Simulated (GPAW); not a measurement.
# InRh (Pm-3m): the Rh L₃ absorption edge, part 2 of 3

Aim: the near-edge shape at the Rh L₃ edge of InRh (Pm-3m), and what the core hole does to it.

GPAW 26.7.0; X-ray absorption from dipole matrix elements to empty bands, plane-wave PAW LDA.

So far. Step 2 (Ground state of the crystal): The mesh shows no gap, so the system is treated as a metal and the core electron is put at the Fermi level (neutral cell). Step 3 (Spectrum without a core hole, Rh atom 2): Main maxima below 30 eV (height): 0.6 eV (2.14), 19.4 eV (0.85) and 26.6 eV (0.81). At an L edge the dipole rule selects empty d (and weakly s) states on the absorber, and the strong line at the onset measures the empty part of its d band.

**5. Spectrum with XCH, Rh atom 2**

The holes are 7.1 Å apart. In GPAW the data set carries the hole's charge, so charge=0 means a charged cell and charge=-1 a neutral one. The excited electron is kept in the cell, where it fills the lowest empty states and screens the hole. After the field has converged, empty bands are computed with the density fixed and the dipole matrix elements are summed.

File xas.py:

```python
import numpy as np
from ase import Atoms
from ase.parallel import parprint, paropen
from gpaw import GPAW, PW, FermiDirac, Mixer, MixerDif, setup_paths
from gpaw.test import gen
setup_paths.insert(0, '.')
gen('Rh', name='fch2p', xcname='LDA', corehole=(2, 1, 1), write_xml=True)
from gpaw.mpi import world
world.barrier()

atoms = Atoms('In9Rh9',
    cell=[[3.196, 0, 6.392],
     [-6.392, 3.196, 0],
     [0, -6.392, 3.196]],
    scaled_positions=[[0.38888889, 0.94444444, 0.72222222],
     [0.83333333, 0.16666667, 0.83333333],
     [0.72222222, 0.61111111, 0.05555556],
     [0.61111111, 0.05555556, 0.27777778],
     [0.27777778, 0.38888889, 0.94444444],
     [0.5, 0.5, 0.5],
     [0.16666667, 0.83333333, 0.16666667],
     [0.05555556, 0.27777778, 0.38888889],
     [0.94444444, 0.72222222, 0.61111111],
     [0, 0, 0],
     [0.44444444, 0.22222222, 0.11111111],
     [0.33333333, 0.66666667, 0.33333333],
     [0.22222222, 0.11111111, 0.55555556],
     [0.88888889, 0.44444444, 0.22222222],
     [0.11111111, 0.55555556, 0.77777778],
     [0.77777778, 0.88888889, 0.44444444],
     [0.66666667, 0.33333333, 0.66666667],
     [0.55555556, 0.77777778, 0.88888889]],
    pbc=True)
atoms.calc = calc = GPAW(legacy_gpaw=True, mode=PW(430), xc='LDA', setups={9: 'fch2p'},
    kpts={'size': (4, 4, 4), 'gamma': True}, occupations=FermiDirac(0.1),
    charge=-1, mixer=Mixer(0.1, 5, 50), maxiter=150,
    convergence={'density': 0.0001}, txt='scf.txt')
energy = atoms.get_potential_energy() + calc.get_reference_energy()
ef = calc.get_fermi_level()
out = dict(energy=energy, fermi=ef, forces=atoms.get_forces().tolist())
parprint(f'all-electron energy {energy:.4f} eV, Fermi level {ef:.4f} eV')
ev = np.array([[calc.get_eigenvalues(k, s) for k in range(len(calc.get_ibz_k_points()))] for s in range(calc.get_number_of_spins())])
out['homo'], out['lumo'], out['counts'] = ev[ev < ef].max(), ev[ev > ef].min(), sorted(set((ev < ef).sum((0, 2)).tolist()))
out['filled'] = (ev[:, 0] < ef).sum(1).tolist()

from ase.units import Ha
from gpaw.xas import dipole_matrix_elements
nb = int(calc.get_number_of_electrons() / 2) + 222
top, nb = nb, nb + 8 + nb // 12
nscf = calc.fixed_density(kpts={'size': (4, 4, 4), 'gamma': True}, nbands=nb,
    convergence={'bands': top, 'eigenstates': 1e-5}, maxiter=60, txt='nscf.txt')
cell = atoms.cell.array
ops = [cell.T @ U.T @ np.linalg.inv(cell.T) for U in nscf.wfs.kd.symmetry.op_scc]
E = np.arange(-6, 34, 0.1)
fwhm = np.interp(E, [4, 25], [2.13, 3.5])
Y, X, zero, highest = 0, 0, 1e9, 1e9
for spin in range(nscf.get_number_of_spins()):
    wfs = nscf.wfs
    A = dipole_matrix_elements(wfs.setups[9])
    eps = np.zeros((wfs.kd.nibzkpts, nb))
    d = np.zeros((3, A.shape[1], wfs.kd.nibzkpts, nb), complex)
    for kpt in wfs.kpt_u:
        if kpt.s == spin and 9 in kpt.P_ani:
            eps[kpt.k] = kpt.eps_n * Ha
            d[:, :, kpt.k] = (kpt.weight * wfs.nspins / 2) ** 0.5 * np.inner(A, kpt.P_ani[9])
    world.sum(eps)
    world.sum(d)
    T = np.einsum('amkn,bmkn->abkn', d, d.conj()).real
    T = sum(np.einsum('ai,ijkn,bj->abkn', R, T, R) for R in ops) / len(ops)
    empty = eps > ef
    zero, highest = min(zero, eps[empty].min()), min(highest, eps[:, top - 1].min())
    lines = [(eps, T, empty)] if spin == 0 else lines + [(eps, T, empty)]
for eps, T, empty in lines:
    f = np.einsum('aakn->akn', T).reshape(3, -1)
    x = eps.ravel() - zero
    w = np.interp(x, E, fwhm) / 2.35482
    g = np.exp(-0.5 * ((E[:, None] - x) / w) ** 2) / (w * (2 * np.pi) ** 0.5)
    Y = Y + (f * empty.ravel()) @ g.T
    X = X + (f * ~empty.ravel()) @ g.T
out.update(E=E.round(2).tolist(), xas=Y.tolist(), xes=X.tolist(), zero=zero, valid=highest - zero, nk=len(eps), nb=nb)
for i in range(0, len(E), 10):
    parprint(f'{E[i]:7.2f}', *(f'{v:10.3e}' for v in Y[:, i]))
import json
with paropen('out.json', 'w') as f:
    json.dump(out, f)
```

Started as:

```
> OMP_NUM_THREADS=1 mpirun -n 4 gpaw python xas.py
```

Numbers of over 12 decimals in the logs are rounded to 6 here.

The log of the run:

```text
Input parameters:
  charge: -1
  convergence: {density: 0.0001}
  kpts: {gamma: True,
         size: (4, 4, 4)}
  maxiter: 150
  mixer: {backend: pulay,
          beta: 0.1,
          method: separate,
          nmaxold: 5,
          weight: 50}
  mode: {ecut: 430.0,
         name: pw}
  occupations: {fixmagmom: False,
                name: fermi-dirac,
                width: 0.1}
  setups: {9: fch2p}

Initialize ...

[... PAW data sets ...]

Reference energy: -2605541.736925  # eV

Spin-paired calculation

[... convergence settings ...]
Symmetries present (total): 6
  [... symmetry matrices ...]

64 k-points: 4 x 4 x 4 Monkhorst-Pack grid + [1/8,1/8,1/8]
14 k-points in the irreducible part of the Brillouin zone
       k-points in crystal coordinates                weights
   0:     0.00000000    0.00000000    0.00000000          1/64
   1:     0.25000000   -0.25000000    0.25000000          2/64
   2:     0.25000000    0.00000000    0.00000000          6/64
   3:     0.25000000    0.00000000    0.25000000          6/64
   4:     0.25000000    0.25000000    0.00000000          6/64
   5:     0.25000000    0.25000000    0.25000000          6/64
   6:     0.50000000    0.00000000    0.00000000          3/64
   7:     0.50000000    0.00000000    0.25000000          6/64
   8:     0.50000000    0.25000000   -0.25000000          6/64
   9:     0.50000000    0.25000000    0.00000000          6/64
          ...
  13:     0.50000000    0.50000000    0.50000000          1/64

Wave functions: Plane wave expansion
  Cutoff energy: 430.000 eV
  Number of coefficients (min, max): 5917, 5994
  Pulay-stress correction: 0.000000 eV/Ang^3 (de/decut=0.000000)
  Using FFTW library
  Wavefunction extrapolation:
    Improved wavefunction reuse through dual PAW basis

Occupation numbers: Fermi-Dirac:
  width: 0.1000  # eV

Eigensolver
   Davidson(niter=2)

Densities:
  Coarse grid: 35*35*35 grid
  Fine grid: 70*70*70 grid
  Total Charge: 0.000000

Density mixing:
  Method: separate
  Backend: pulay
  Linear mixing parameter: 0.1
  old densities: 5
  Width of damping distribution: 1.1
  Damping of long wavelength oscillations: 50

[... Hamiltonian set-up ...]
Number of atoms: 18
Number of atomic orbitals: 189
Number of bands in calculation: 156
Number of valence electrons: 253
Bands to converge: occupied

... initialized

Initializing position-dependent things.

Density initialized from atomic densities
Creating initial wave functions:
  156 bands from LCAO basis set

                 In
              Rh      RIn
            Rh     IRh

         In      In      In
              RIn     Rh
           IRh      Rh
                 In

                      Rh

Atomic positions and initial magnetic moments

Positions:
   0 In    -4.794000   -1.598000    4.794000    ( 0.0000,  0.0000,  0.0000)
   1 In     1.598000   -4.794000    7.990000    ( 0.0000,  0.0000,  0.0000)
   2 In    -1.598000    1.598000    4.794000    ( 0.0000,  0.0000,  0.0000)
   3 In     1.598000   -1.598000    4.794000    ( 0.0000,  0.0000,  0.0000)
   4 In    -1.598000   -4.794000    4.794000    ( 0.0000,  0.0000,  0.0000)
   5 In    -1.598000   -1.598000    4.794000    ( 0.0000,  0.0000,  0.0000)
   6 In    -4.794000    1.598000    1.598000    ( 0.0000,  0.0000,  0.0000)
[...]
15 Rh    -3.196000    0.000000    6.392000    ( 0.0000,  0.0000,  0.0000)
  16 Rh     0.000000   -3.196000    6.392000    ( 0.0000,  0.0000,  0.0000)
  17 Rh    -3.196000   -3.196000    6.392000    ( 0.0000,  0.0000,  0.0000)

Unit cell:
           periodic     x           y           z      points  spacing
  1. axis:    yes    3.196000    0.000000    6.392000    35     0.1793
  2. axis:    yes   -6.392000    3.196000    0.000000    35     0.1793
  3. axis:    yes    0.000000   -6.392000    3.196000    35     0.1793

  Lengths:   7.146473   7.146473   7.146473
  Angles:  113.578178  66.421822 113.578178

Effective grid spacing dv^(1/3) = 0.1899

iter:   1  -138.256688
iter:   2  -131.268465   -1.33  -1.38
iter:   3  -128.403081   -1.43  -1.48
iter:   4  -127.782730   -2.63  -1.64
iter:   5  -127.387680   -2.17  -1.73
iter:   6  -127.205002   -2.61  -2.05
iter:   7  -127.172832   -3.44  -2.57
iter:   8  -127.180874c  -3.66  -2.76
iter:   9  -127.168346c  -3.71  -2.84
iter:  10  -127.168599c  -4.83  -3.13
iter:  11  -127.168807c  -5.08  -3.24
iter:  12  -127.168669c  -5.72  -3.59
iter:  13  -127.168458c  -5.48  -3.74
iter:  14  -127.168483c  -6.42  -4.25c
iter:  15  -127.168484c  -7.08  -4.54c
iter:  16  -127.168483c  -7.94c -4.58c

Converged after 16 iterations.

Dipole moment: (0.000000, 0.000000, -0.000000) |e|*Ang

Energy contributions relative to reference atoms: (reference = -2605541.736925)

Kinetic:       +161.361569
Potential:     -146.692044
External:        +0.000000
XC:            -141.236061
Entropy (-ST):   -0.333392
Local:           -0.435251
SIC:             +0.000000
--------------------------
Free energy:   -127.335179
Extrapolated:  -127.168483

Showing only first 2 kpts
 Kpt  Band  Eigenvalues  Occupancy
  0   124      9.85675    1.99965
  0   125      9.93659    1.99923
  0   126     10.66183    1.29478
  0   127     10.66183    1.29478

  1   124      9.82889    1.99974
  1   125     10.72720    0.97696
  1   126     10.72720    0.97696
[...]
Fermi level: 10.72259

No gap
No difference between direct/indirect transitions

Forces in eV/Ang:
  0 In    0.13394    0.11932    0.13270
  1 In   -0.12775    0.12775   -0.12775
  2 In    0.13270   -0.13394   -0.11932
  3 In   -0.13394   -0.11932   -0.13270
  4 In   -0.13270    0.13394    0.11932
  5 In    0.00000    0.00000    0.00000
  6 In    0.12775   -0.12775    0.12775
[...]
15 Rh   -0.04697   -0.05675    0.03578
 16 Rh   -0.03199    0.03199   -0.03199
 17 Rh   -0.03578   -0.04697   -0.05675
Scalar-relativistic atomic LDA calculation for Rh (Rhodium, Z=45)
Core hole in 2p state (2p occupation: 5.0)
750 radial gridpoints.
|------------------------------------------------|
|------------------------------------------------|
[... the atom generator's iteration count ...]

Energy contributions:
-------------------------
Kinetic:    +4829.239811
XC:          -129.207039
Potential:  -9365.729740
-------------------------
Total:      -4665.696968

state      eigenvalue         ekin         rmax
-----------------------------------------------
1s^2.0 :  -851.346455  1072.340614        0.021
2s^2.0 :  -126.463466   222.705044        0.119
2p^5.0 :  -114.348975   213.559056        0.095
3s^2.0 :   -23.369923    61.924213        0.347
3p^6.0 :   -19.267692    57.849813        0.339
3d^10.0:   -12.655616    52.867088        0.282
4s^2.0 :    -3.613798    15.570894        0.860
4p^6.0 :    -2.410246    12.987048        0.913
4d^8.0 :    -0.678612     7.590810        1.071
5s^1.0 :    -0.461536     1.944474        2.392
5p^0.0 :    -0.271405     1.182496        2.971
-----------------------------------------------
(units: Bohr and Hartree)

Generating PAW setup
Kinetic energy of the core from tauc = 4796.932611663529
Cutoffs:
rc(s)=2.400
rc(p)=2.610
rc(d)=2.350
rc(vbar)=2.390
rc(comp)=2.290
rc(nct)=2.610

Kinetic energy of the core states: 4688.646565
Charge: 1.0
Core electrons: 29.0
Valence electrons: 15.0
Pseudo-core charge: 0.067143
Shape function alpha=1.907
Pseudo-electron charge 4.859126
state    eigenvalue         norm
--------------------------------
5s(1) :    -0.461536     1.051040
*s    :     0.538464
4p(6) :    -2.410246     0.093440
5p(0) :    -0.271405     1.009516
4d(8) :    -0.678612     0.397538
*d    :     0.321388
--------------------------------

Diagonalizing with gridspacing h=0.050

state   all-electron     PAW
-------------------------------
5s:      -0.461536    -0.461784
4p:      -2.410246    -2.410403
4d:      -0.678612    -0.679454
*f:                   -0.022353
-------------------------------
all-electron energy -2605668.9054 eV, Fermi level 10.7226 eV
[...]
31.00  3.875e-06  3.875e-06  3.875e-06
  32.00  3.663e-06  3.663e-06  3.663e-06
  33.00  3.692e-06  3.692e-06  3.692e-06
```

Wall time 8.3 min (4 MPI ranks of Arm Neoverse V2, shared host); peak memory 0.76 GiB; 33 min of CPU time.

The Rh L₃ spectrum, Rh atom 2, excited-electron core hole (neutral cell) (energy from the lowest empty level; intensity scaled to a mean of 1 over the first 20 eV):

| E (eV) | intensity |
| --- | --- |
| -2.0 | 0.04 |
| -0.5 | 0.64 |
| 1.0 | 1.28 |
| 2.5 | 1.28 |
| 4.0 | 1.36 |
| 5.5 | 1.25 |
| 7.0 | 1.15 |
| 8.5 | 0.86 |
| 10.0 | 0.73 |
| 11.5 | 0.77 |
| 13.0 | 0.80 |
| 14.5 | 0.82 |
| 16.0 | 0.81 |
| 17.5 | 0.87 |
| 19.0 | 1.03 |
| 20.5 | 0.97 |
| 22.0 | 0.89 |
| 23.5 | 0.91 |
| 25.0 | 0.95 |
| 26.5 | 0.97 |
| 28.0 | 0.91 |
| 29.5 | 0.79 |
| 31.0 | 0.67 |

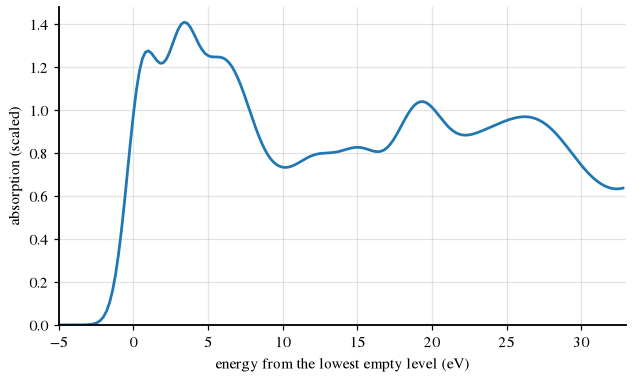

The Rh L₃ edge, Rh atom 2, excited-electron core hole (neutral cell): main maxima at 1.0, 3.4 and 19.4 eV.

Main maxima below 30 eV (height): 1.0 eV (1.28), 3.4 eV (1.41), 19.4 eV (1.04) and 26.2 eV (0.97). 

**6. Spectrum with FCH, Rh atom 2**

The holes are 7.1 Å apart. In GPAW the data set carries the hole's charge, so charge=0 means a charged cell and charge=-1 a neutral one. The excited electron is left out and a uniform background balances the charge. After the field has converged, empty bands are computed with the density fixed and the dipole matrix elements are summed.

Changed against the first core-hole run: core hole to FCH.

xas.py, as its differences from that of step 5:

```diff
@@ -35,3 +35,3 @@
     kpts={'size': (4, 4, 4), 'gamma': True}, occupations=FermiDirac(0.1),
-    charge=-1, mixer=Mixer(0.1, 5, 50), maxiter=150,
+    charge=0, mixer=Mixer(0.1, 5, 50), maxiter=150,
     convergence={'density': 0.0001}, txt='scf.txt')
```

The log of the run:

```text
Input parameters:
  convergence: {density: 0.0001}
  kpts: {gamma: True,
         size: (4, 4, 4)}
  maxiter: 150
  mixer: {backend: pulay,
          beta: 0.1,
          method: separate,
          nmaxold: 5,
          weight: 50}
  mode: {ecut: 430.0,
         name: pw}
  occupations: {fixmagmom: False,
                name: fermi-dirac,
                width: 0.1}
  setups: {9: fch2p}

Initialize ...

[...]
*d    :     0.321388
--------------------------------

Diagonalizing with gridspacing h=0.050

state   all-electron     PAW
-------------------------------
5s:      -0.461536    -0.461784
4p:      -2.410246    -2.410403
4d:      -0.678612    -0.679454
*f:                   -0.022353
-------------------------------
all-electron energy -2605679.5691 eV, Fermi level 10.5787 eV
[...]
32.00  3.677e-06  3.677e-06  3.677e-06
  33.00  3.667e-06  3.667e-06  3.667e-06
[key lines of the parts left out:]
Converged after 16 iterations.
Dipole moment: (-0.000000, 0.000000, -0.000000) |e|*Ang
Free energy:   -137.985730
Fermi level: 10.57875
```

It took 8.2 min on 4 MPI ranks; peak memory 0.75 GiB; 33 min of CPU time.

| E (eV) | first run | this run |
| --- | --- | --- |
| -2.0 | 0.04 | 0.05 |
| -1.0 | 0.33 | 0.42 |
| 0.0 | 0.98 | 1.18 |
| 1.0 | 1.28 | 1.41 |
| 2.0 | 1.22 | 1.22 |
| 3.0 | 1.38 | 1.33 |
| 4.0 | 1.36 | 1.35 |
| 5.0 | 1.25 | 1.23 |
| 6.0 | 1.24 | 1.22 |
| 7.0 | 1.15 | 1.15 |
| 8.0 | 0.96 | 0.97 |
| 9.0 | 0.79 | 0.80 |
| 10.0 | 0.73 | 0.73 |
| 11.0 | 0.75 | 0.74 |
| 12.0 | 0.79 | 0.78 |
| 13.0 | 0.80 | 0.79 |
| 14.0 | 0.81 | 0.80 |
| 15.0 | 0.83 | 0.82 |
| 16.0 | 0.81 | 0.80 |
| 17.0 | 0.83 | 0.81 |
| 18.0 | 0.93 | 0.90 |
| 19.0 | 1.03 | 1.01 |
| 20.0 | 1.01 | 1.01 |
| 21.0 | 0.93 | 0.94 |
| 22.0 | 0.89 | 0.88 |
| 23.0 | 0.89 | 0.88 |
| 24.0 | 0.92 | 0.91 |
| 25.0 | 0.95 | 0.94 |
| 26.0 | 0.97 | 0.96 |
| 27.0 | 0.96 | 0.95 |
| 28.0 | 0.91 | 0.91 |
| 29.0 | 0.83 | 0.84 |
| 30.0 | 0.74 | 0.75 |
| 31.0 | 0.67 | 0.68 |
| 32.0 | 0.64 | 0.63 |

The scaled spectrum changes by 5 % r.m.s. Another feature, at 0.8 eV (1.43), becomes the highest below 24 eV; the one at 3.4 eV (1.41) is now at 3.6 eV (1.38).

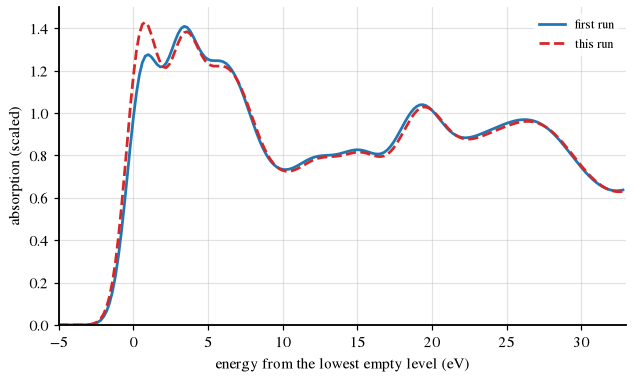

The effect of the change (core hole to FCH).

The photon energy of the zero moves by -0.08 eV.

**7. Reference energy of the cell**

The cell and mesh change for the next run, so it gets a reference energy of its own.

File scf.py:

```python
import numpy as np
from ase import Atoms
from ase.parallel import parprint, paropen
from gpaw import GPAW, PW, FermiDirac, Mixer, MixerDif, setup_paths
from gpaw.test import gen
setup_paths.insert(0, '.')
gen('Rh', name='nch2p', xcname='LDA', corehole=(2, 1, 0), write_xml=True)
from gpaw.mpi import world
world.barrier()

atoms = Atoms('InRh',
    cell=[[3.196, 0, 0],
     [0, 3.196, 0],
     [0, 0, 3.196]],
    scaled_positions=[[0.5, 0.5, 0.5],
     [0, 0, 0]],
    pbc=True)
atoms.calc = calc = GPAW(legacy_gpaw=True, mode=PW(430), xc='LDA', setups={1: 'nch2p'},
    kpts={'size': (8, 8, 8), 'gamma': True}, occupations=FermiDirac(0.1),
    charge=0, mixer=Mixer(0.1, 5, 50), maxiter=150,
    convergence={'density': 0.0001}, txt='scf.txt')
energy = atoms.get_potential_energy() + calc.get_reference_energy()
ef = calc.get_fermi_level()
out = dict(energy=energy, fermi=ef, forces=atoms.get_forces().tolist())
parprint(f'all-electron energy {energy:.4f} eV, Fermi level {ef:.4f} eV')
ev = np.array([[calc.get_eigenvalues(k, s) for k in range(len(calc.get_ibz_k_points()))] for s in range(calc.get_number_of_spins())])
out['homo'], out['lumo'], out['counts'] = ev[ev < ef].max(), ev[ev > ef].min(), sorted(set((ev < ef).sum((0, 2)).tolist()))
out['filled'] = (ev[:, 0] < ef).sum(1).tolist()
import json
with paropen('out.json', 'w') as f:
    json.dump(out, f)
```

Started as:

```
> OMP_NUM_THREADS=1 mpirun -n 4 gpaw python scf.py
```

The log of the run:

```text
Input parameters:
  convergence: {density: 0.0001}
  kpts: {gamma: True,
         size: (8, 8, 8)}
  maxiter: 150
  mixer: {backend: pulay,
          beta: 0.1,
          method: separate,
          nmaxold: 5,
          weight: 50}
  mode: {ecut: 430.0,
         name: pw}
  occupations: {fixmagmom: False,
                name: fermi-dirac,
                width: 0.1}
  setups: {1: nch2p}

Initialize ...

[...]
*s    :     0.831624
4p(6) :    -1.857314     0.120652
5p(0) :    -0.035593     0.998302
4d(8) :    -0.225910     0.506540
*d    :     0.774090
--------------------------------

Diagonalizing with gridspacing h=0.050

state   all-electron     PAW
-------------------------------
5s:      -0.168376    -0.168508
4p:      -1.857314    -1.857524
4d:      -0.225910    -0.226752
*f:                    0.069742
-------------------------------
all-electron energy -289856.4248 eV, Fermi level 10.7626 eV
[key lines of the parts left out:]
Converged after 14 iterations.
Dipole moment: (-0.000000, -0.000000, -0.000000) |e|*Ang
Free energy:    -13.019846
Fermi level: 10.76265
```

The job ended after 5.2 s (4 MPI ranks; peak memory 0.16 GiB).

[end of part 2 of 3]

[Banner, clock and machine lines of the logs are left out without a mark of their own.]

[Logs are printed without paths, hosts, clocks, repeated set-up lines and the standing remarks that a program may print on its own settings, such as how far it seeks lower states.]

[Hosts, paths, dates, database ids (printed as entryN), source tags and the programs' standing remarks are cut or masked in the printed files.]

[Lists of maxima count a maximum above −3 eV only where it reaches 4 % of the highest in the window and stands out from its surroundings by 2 % of it (1.5 % where it reaches 55 %); shoulders and weaker maxima are passed over, and of the rest the first, up to two pre-edge ones and the few strongest are named.]
